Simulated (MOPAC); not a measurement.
**TiIClF2 (SMILES [F][Ti]([F])([Cl])[I]): PM6-D3**

Aim: the vertical ionisation energy of TiIClF2 at PM6-D3, from 2 runs. 

The results are computed with MOPAC 23.2.5.

1 further run of the same task is left out (set aside as unsound or not needed).

## 1. The system as given

The species is TiIClF2 (5 atoms), meant as a singlet with charge 0. SMILES: `[F][Ti]([F])([Cl])[I]`. Geometry: optimised at PM6-D3.

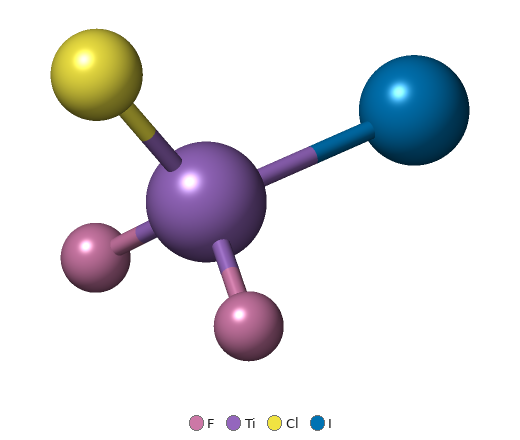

Viewed from a chosen angle; fluorine pink, titanium purple, chlorine yellow, iodine blue.

## 2. The harmonic vibrations at PM6-D3

Contents of clf2iti.mop:

```
PM6-D3 THERMO(298,398,100) FORCE THREADS=1 AUX(PRECISION=6)
frequencies of ClF2ITi

F     -0.101116 +1    -0.373149 +1     1.799672 +1
Ti     0.025919 +1    -0.137115 +1     0.034132 +1
F      1.404904 +1    -1.057295 +1    -0.629684 +1
Cl    -1.685127 +1    -1.156622 +1    -0.739900 +1
I      0.297800 +1     2.466359 +1    -0.529981 +1
```

Launch:

```sh
mopac clf2iti.mop
```

clf2iti.out:

```text
MOPAC v23.2.5
PM6-D3 CALCULATION RESULTS

 *  PM6-D3     - CORRECT DISPERSION USING D3 METHOD
 *  FORCE      - FORCE CALCULATION SPECIFIED
 *  THREADS=1  - MULTI-THREADING NOT USED
 *  AUX        - OUTPUT AUXILIARY INFORMATION
 *  THERMO     - THERMODYNAMIC QUANTITIES TO BE CALCULATED
PM6-D3 THERMO(298,398,100) FORCE THREADS=1 AUX(PRECISION=6)
 frequencies of ClF2ITi

   ATOM   CHEMICAL          X               Y               Z
  NUMBER   SYMBOL      (ANGSTROMS)     (ANGSTROMS)     (ANGSTROMS)

     1       F         -0.10111600  *  -0.37314900  *   1.79967200  *
     2      Ti          0.02591900  *  -0.13711500  *   0.03413200  *
     3       F          1.40490400  *  -1.05729500  *  -0.62968400  *
     4      Cl         -1.68512700  *  -1.15662200  *  -0.73990000  *
     5       I          0.29780000  *   2.46635900  *  -0.52998100  *

          CARTESIAN COORDINATES

    NO.       ATOM           X           Y           Z

     1         F         -0.1011     -0.3731      1.7997
     2        Ti          0.0259     -0.1371      0.0341
     3         F          1.4049     -1.0573     -0.6297
     4        Cl         -1.6851     -1.1566     -0.7399
     5         I          0.2978      2.4664     -0.5300

           Empirical Formula: F2 Ti Cl I  =     5 atoms

      MOLECULAR POINT GROUP   :   Cs

      RHF CALCULATION, NO. OF DOUBLY OCCUPIED LEVELS = 16

          HEAT OF FORMATION =    -236.758051 KCALS/MOLE

          CARTESIAN COORDINATE DERIVATIVES

   NUMBER  ATOM         X            Y            Z

     1       F      0.002566     0.002547    -0.006395
     2      Ti      0.005530    -0.008575     0.013565
     3       F     -0.003980    -0.001449     0.002186
     4      Cl     -0.000150     0.006461    -0.010135
     5       I     -0.003966     0.001016     0.000779

 DIPOLE           X         Y         Z       TOTAL
 POINT-CHG.     0.455    -0.658     1.875     2.038
 HYBRID        -0.227     0.328    -0.496     0.637
 SUM            0.228    -0.330     1.379     1.436

          GRADIENT NORM =   0.02295

          MOLECULAR WEIGHT =  248.25

          ROTATIONAL CONSTANTS IN CM(-1)

          A =    0.07941278   B =    0.02279483   C =    0.02140082

           PRINCIPAL MOMENTS OF INERTIA IN UNITS OF 10**(-40)*GRAM-CM**2

          A =      352.4968   B =     1228.0309   C =     1308.0222

          ORIENTATION OF MOLECULE IN FORCE CALCULATION

    NO.       ATOM         X         Y         Z

     1          F      -2.2411    0.6597    0.8121
     2         Ti      -0.4553    0.6597    0.8121
     3          F       0.1775    2.3296    0.8121
     4         Cl       0.0535   -0.0765    2.7525
     5          I       0.4659   -0.6752   -1.3186

    FIRST DERIVATIVES WILL BE USED IN THE CALCULATION OF SECOND DERIVATIVES

          ESTIMATED TIME TO COMPLETE CALCULATION =        0.47 SECONDS

    FOR POINT-GROUP Cs   THERE ARE   2 UNIQUE SYMMETRY FUNCTIONS.

 STEP:   1 TIME =     0.02 SECS, INTEGRAL =      0.02 TIME LEFT: 172799.97
 STEP:   2 TIME =     0.02 SECS, INTEGRAL =      0.03 TIME LEFT: 172799.95
 STEP:   3 TIME =     0.02 SECS, INTEGRAL =      0.05 TIME LEFT: 172799.94
 STEP:   4 TIME =     0.02 SECS, INTEGRAL =      0.06 TIME LEFT: 172799.92
 STEP:   5 TIME =     0.02 SECS, INTEGRAL =      0.08 TIME LEFT: 172799.91
 STEP:   6 TIME =     0.02 SECS, INTEGRAL =      0.09 TIME LEFT: 172799.89
 STEP:   7                       INTEGRAL =      0.09 TIME LEFT: 172799.89
 STEP:   8                       INTEGRAL =      0.09 TIME LEFT: 172799.89
 STEP:   9                       INTEGRAL =      0.09 TIME LEFT: 172799.89
 STEP:  10 TIME =     0.02 SECS, INTEGRAL =      0.11 TIME LEFT: 172799.88
 STEP:  11 TIME =     0.02 SECS, INTEGRAL =      0.12 TIME LEFT: 172799.86
 STEP:  12 TIME =     0.02 SECS, INTEGRAL =      0.14 TIME LEFT: 172799.84
 STEP:  13 TIME =     0.01 SECS, INTEGRAL =      0.15 TIME LEFT: 172799.84
 STEP:  14 TIME =     0.02 SECS, INTEGRAL =      0.16 TIME LEFT: 172799.82
 STEP:  15 TIME =     0.02 SECS, INTEGRAL =      0.18 TIME LEFT: 172799.80

(To convert to Hartree/Bohr^2, multiply by (10^(-21) x N x a0^2)/(4.184 x 627.51) =  0.0642)

           FORCE MATRIX IN MILLIDYNES/ANGSTROM

                  F  1      Ti  2       F  3      Cl  4       I  5
 ------------------------------------------------------------------
     F    1   3.875371
    Ti    2   3.761701   6.909794
     F    3   0.156038   3.760876   3.875371
    Cl    4   0.139479   1.655193   0.139559   1.734529
     I    5   0.086928   1.429994   0.086889   0.072163   1.605316

          HEAT OF FORMATION =    -236.758051 KCALS/MOLE

          ZERO POINT ENERGY       3.734 KCAL/MOL

           NORMAL COORDINATE ANALYSIS (Total motion = 1 Angstrom)

   Root No.       1         2         3         4         5         6         7         8

                 1 A'      1 A"      2 A"      2 A'      3 A'      4 A'      5 A'      6 A'

                  71.6      99.1     120.3     133.5     146.5     254.7     397.5     672.0

           1    0.0853    0.1263   -0.1389   -0.0052   -0.0676   -0.1603    0.0303    0.4014
           2   -0.1665   -0.1799    0.1365    0.1354   -0.3238   -0.0550    0.0109   -0.0079
           3   -0.0269   -0.3175   -0.2278    0.3304    0.1095   -0.0387   -0.0400    0.0013
           4    0.0857    0.1239   -0.1357   -0.0046   -0.0596   -0.1426    0.0358   -0.1093
           5   -0.1240    0.0856   -0.0937    0.0066    0.0862    0.2066   -0.0516    0.1583
           6    0.0580   -0.0000    0.0000   -0.0558   -0.0703    0.1756    0.4161    0.0058
           7    0.1255   -0.1234    0.0786   -0.1246    0.3268    0.1082   -0.0209   -0.1348
           8   -0.1387    0.1820   -0.1782    0.0529   -0.0514    0.1304   -0.0245   -0.3782
           9   -0.0269    0.3175    0.2278    0.3304    0.1094   -0.0387   -0.0400    0.0014
          10   -0.1524    0.0126    0.1854   -0.0713   -0.0392    0.0581   -0.0988    0.0002
          11    0.2207    0.0087    0.1281    0.1033    0.0567   -0.0842    0.1430   -0.0002
          12    0.2524   -0.0000   -0.0001   -0.0216   -0.1284    0.1864   -0.4003    0.0008
          13   -0.0213   -0.0507    0.0085    0.0411   -0.0054    0.0454    0.0127    0.0013
          14    0.0308   -0.0350    0.0058   -0.0596    0.0078   -0.0658   -0.0184   -0.0019
          15   -0.0843    0.0000   -0.0000   -0.0718    0.0296   -0.1068   -0.0333   -0.0028

   Root No.       9

                 3 A"

                 716.7

           1    0.3752
           2    0.0018
           3   -0.0001
           4   -0.2039
           5   -0.1408
           6    0.0001
           7    0.1346
           8    0.3502
           9   -0.0001
          10    0.0012
          11    0.0008
          12   -0.0000
          13    0.0003
          14    0.0002
          15   -0.0000

           MASS-WEIGHTED COORDINATE ANALYSIS (NORMAL COORDINATES)

   Root No.       1         2         3         4         5         6         7         8

                 1 A'      1 A"      2 A"      2 A'      3 A'      4 A'      5 A'      6 A'

                  71.6      99.1     120.3     133.5     146.5     254.7     397.5     672.0

           1    0.1275    0.2046   -0.2369   -0.0087   -0.1179   -0.2267    0.0335    0.6224
           2   -0.2490   -0.2914    0.2329    0.2247   -0.5644   -0.0777    0.0120   -0.0123
           3   -0.0402   -0.5142   -0.3886    0.5486    0.1909   -0.0547   -0.0442    0.0020
           4    0.2034    0.3187   -0.3676   -0.0121   -0.1649   -0.3202    0.0628   -0.2692
           5   -0.2945    0.2201   -0.2539    0.0175    0.2387    0.4638   -0.0906    0.3898
           6    0.1377   -0.0001    0.0001   -0.1472   -0.1947    0.3943    0.7306    0.0144
           7    0.1876   -0.1998    0.1340   -0.2069    0.5697    0.1530   -0.0232   -0.2090
           8   -0.2075    0.2947   -0.3039    0.0879   -0.0896    0.1844   -0.0270   -0.5864
           9   -0.0403    0.5142    0.3886    0.5486    0.1907   -0.0548   -0.0442    0.0022
          10   -0.3112    0.0279    0.4320   -0.1618   -0.0934    0.1123   -0.1493    0.0004
          11    0.4509    0.0192    0.2984    0.2343    0.1351   -0.1625    0.2159   -0.0004
          12    0.5155   -0.0000   -0.0001   -0.0491   -0.3058    0.3599   -0.6046    0.0016
          13   -0.0824   -0.2124    0.0373    0.1764   -0.0241    0.1659    0.0363    0.0053
          14    0.1192   -0.1466    0.0258   -0.2556    0.0350   -0.2403   -0.0526   -0.0076
          15   -0.3259    0.0000   -0.0000   -0.3082    0.1336   -0.3902   -0.0951   -0.0113

   Root No.       9

                 3 A"

                 716.7

           1    0.5680
           2    0.0028
           3   -0.0001
           4   -0.4901
           5   -0.3385
           6    0.0002
           7    0.2038
           8    0.5302
           9   -0.0001
          10    0.0025
          11    0.0017
          12   -0.0000
          13    0.0012
          14    0.0008
          15   -0.0000

          DESCRIPTION OF VIBRATIONS

 VIBRATION          1    1A'         ATOM PAIR     ENERGY CONTRIBUTION    RADIAL
 FREQUENCY            71.58         Ti2 -- I 5         +31.0% (186.0%)      0.9%
 TRANSITION DIPOLE   0.6375         Ti2 -- Cl4         +29.1% (180.4%)      0.1%
 TRAVEL (Ang.)       0.2532         F 1 -- Ti2         +20.0% (149.4%)     14.6%
 REDUCED MASS       14.6886         Ti2 -- F 3         +20.0% (149.3%)     14.6%
 EFFECTIVE MASS     63.6120
 FORCE CONSTANT      0.0443

 VIBRATION          2    1A"         ATOM PAIR     ENERGY CONTRIBUTION    RADIAL
 FREQUENCY            99.13         Ti2 -- I 5         +29.6% (169.9%)      0.0%
 TRANSITION DIPOLE   0.8090         Ti2 -- Cl4         +29.1% (168.4%)      0.0%
 TRAVEL (Ang.)       0.3021         Ti2 -- F 3         +20.7% (142.0%)      2.4%
 REDUCED MASS        7.4534         F 1 -- Ti2         +20.7% (142.0%)      2.4%
 EFFECTIVE MASS     45.8786
 FORCE CONSTANT      0.0432

 VIBRATION          3    2A"         ATOM PAIR     ENERGY CONTRIBUTION    RADIAL
 FREQUENCY           120.27         Ti2 -- Cl4         +32.2% (166.9%)      0.0%
 TRANSITION DIPOLE   1.0039         Ti2 -- I 5         +29.8% (160.6%)      0.0%
 TRAVEL (Ang.)       0.2791         Ti2 -- F 3         +19.0% (128.4%)      4.2%
 REDUCED MASS        7.1980         F 1 -- Ti2         +19.0% (128.4%)      4.2%
 EFFECTIVE MASS     45.1323
 FORCE CONSTANT      0.0613

 VIBRATION          4    2A'         ATOM PAIR     ENERGY CONTRIBUTION    RADIAL
 FREQUENCY           133.54         F 1 -- Ti2         +38.0% ( 64.4%)      0.0%
 TRANSITION DIPOLE   1.2300         Ti2 -- F 3         +38.0% ( 64.4%)      0.0%
 TRAVEL (Ang.)       0.2292         Ti2 -- I 5         +16.7% ( 42.8%)     79.6%
 REDUCED MASS        9.6136         Ti2 -- Cl4          +7.2% ( 28.1%)      0.6%
 EFFECTIVE MASS     40.5528
 FORCE CONSTANT      0.1010

 VIBRATION          5    3A'         ATOM PAIR     ENERGY CONTRIBUTION    RADIAL
 FREQUENCY           146.53         Ti2 -- F 3         +29.3% ( 90.3%)      0.3%
 TRANSITION DIPOLE   1.2383         F 1 -- Ti2         +29.3% ( 90.3%)      0.3%
 TRAVEL (Ang.)       0.2671         Ti2 -- I 5         +23.9% ( 81.5%)      7.3%
 REDUCED MASS        6.4484         Ti2 -- Cl4         +17.4% ( 69.6%)      8.2%
 EFFECTIVE MASS     28.2954
 FORCE CONSTANT      0.0816

 VIBRATION          6    4A'         ATOM PAIR     ENERGY CONTRIBUTION    RADIAL
 FREQUENCY           254.68         Ti2 -- I 5         +35.4% (111.9%)     96.9%
 TRANSITION DIPOLE   3.6875         Ti2 -- Cl4         +26.7% ( 97.1%)     14.2%
 TRAVEL (Ang.)       0.1180         F 1 -- Ti2         +18.9% ( 81.7%)      1.7%
 REDUCED MASS       19.0252         Ti2 -- F 3         +18.9% ( 81.7%)      1.7%
 EFFECTIVE MASS     61.0351
 FORCE CONSTANT      0.7270

 VIBRATION          7    5A'         ATOM PAIR     ENERGY CONTRIBUTION    RADIAL
 FREQUENCY           397.45         Ti2 -- Cl4         +48.7% ( 98.4%)     97.5%
 TRANSITION DIPOLE   6.9654         Ti2 -- I 5         +17.9% ( 59.7%)     57.8%
 TRAVEL (Ang.)       0.0899         Ti2 -- F 3         +16.7% ( 57.6%)      0.1%
 REDUCED MASS       20.9920         F 1 -- Ti2         +16.7% ( 57.6%)      0.1%
 EFFECTIVE MASS     42.9490
 FORCE CONSTANT      1.9538

 VIBRATION          8    6A'         ATOM PAIR     ENERGY CONTRIBUTION    RADIAL
 FREQUENCY           672.03         F 1 -- Ti2         +44.6% ( 72.2%)     83.1%
 TRANSITION DIPOLE   4.4356         Ti2 -- F 3         +44.6% ( 72.2%)     83.1%
 TRAVEL (Ang.)       0.1111         Ti2 -- I 5          +5.4% ( 25.2%)     41.9%
 REDUCED MASS        8.1248         Ti2 -- Cl4          +5.4% ( 25.1%)     15.5%
 EFFECTIVE MASS     24.4526
 FORCE CONSTANT      2.1619

 VIBRATION          9    3A"         ATOM PAIR     ENERGY CONTRIBUTION    RADIAL
 FREQUENCY           716.73         F 1 -- Ti2         +40.8% ( 75.6%)     90.6%
 TRANSITION DIPOLE   5.2923         Ti2 -- F 3         +40.8% ( 75.6%)     90.6%
 TRAVEL (Ang.)       0.0971         Ti2 -- Cl4          +9.2% ( 35.9%)      0.0%
 REDUCED MASS        9.9834         Ti2 -- I 5          +9.2% ( 35.9%)      0.0%
 EFFECTIVE MASS     27.7698
 FORCE CONSTANT      3.0216

      SYMMETRY NUMBER FOR POINT-GROUP Cs  =  1

          SYSTEM IS A GROUND STATE

 frequencies of ClF2ITi

          MOLECULE IS NOT LINEAR

          THERE ARE  9 GENUINE VIBRATIONS IN THIS SYSTEM
          THIS THERMODYNAMICS CALCULATION IS LIMITED TO
          MOLECULES WHICH HAVE NO INTERNAL ROTATIONS

                    CALCULATED THERMODYNAMIC PROPERTIES
                                          *
   TEMP. (K)   PARTITION FUNCTION   H.O.F.    ENTHALPY  HEAT CAPACITY ENTROPY
                                   KCAL/MOL   CAL/MOLE    CAL/K/MOL  CAL/K/MOL

 298.00  VIB.     0.1508D+03                  2863.9197    14.5854    19.5787
         ROT.     0.8488D+06                   888.2803     2.9808    30.1094
         INT.     0.1280D+09                  3752.2000    17.5662    49.6881
         TRA.     0.3782D+28                  1480.4672     4.9680    42.4262
         TOT.                     -236.758    5232.6672    22.5342    92.1143

 298.00  VIB.     0.1508D+03                  2863.9197    14.5854    19.5787
         ROT.     0.8488D+06                   888.2803     2.9808    30.1094
         INT.     0.1280D+09                  3752.2000    17.5662    49.6881
         TRA.     0.3782D+28                  1480.4672     4.9680    42.4262
         TOT.                     -236.758    5232.6672    22.5342    92.1143

 398.00  VIB.     0.6779D+03                  4385.0414    15.7302    23.9722
         ROT.     0.1310D+07                  1186.3609     2.9808    30.9719
         INT.     0.8881D+09                  5571.4024    18.7110    54.9441
         TRA.     0.5837D+28                  1977.2682     4.9680    43.8637
         TOT.                     -234.442    7548.6706    23.6790    98.8079

   *: NOTE: HEATS OF FORMATION ARE RELATIVE TO THE
            ELEMENTS IN THEIR STANDARD STATE AT 298K
              (=  Standard Enthalpy of Formation).

            Hvib:  Zero-point energy is not included.
                   frequencies of less than zero cm-1 are not included.
            Hrot = (3/2)RT
            Htra = (3/2)RT + pV = (5/2)RT

            Heat capacity is Cp, not Cv

           FORCE CONSTANT IN CARTESIAN COORDINATES (Millidynes/A)

    ATOM   CHEMICAL       X               Y               Z
   NUMBER   SYMBOL  FORCE CONSTANT  FORCE CONSTANT  FORCE CONSTANT

      1       F        3.870824        0.114948        0.127963
      2      Ti        4.717583        4.115491        2.704047
      3       F        0.573882        3.411879        0.127974
      4      Cl        0.170355        0.265467        1.453084
      5       I        0.229583        0.425073        1.045607

 *                    *
 * JOB ENDED NORMALLY *
 *                    *

 TOTAL JOB TIME:             0.21 SECONDS

 == MOPAC DONE ==
```

Wall time 0.22 s (1 thread of Arm Neoverse N1, shared host).

(Continued in part 2 of 2.)
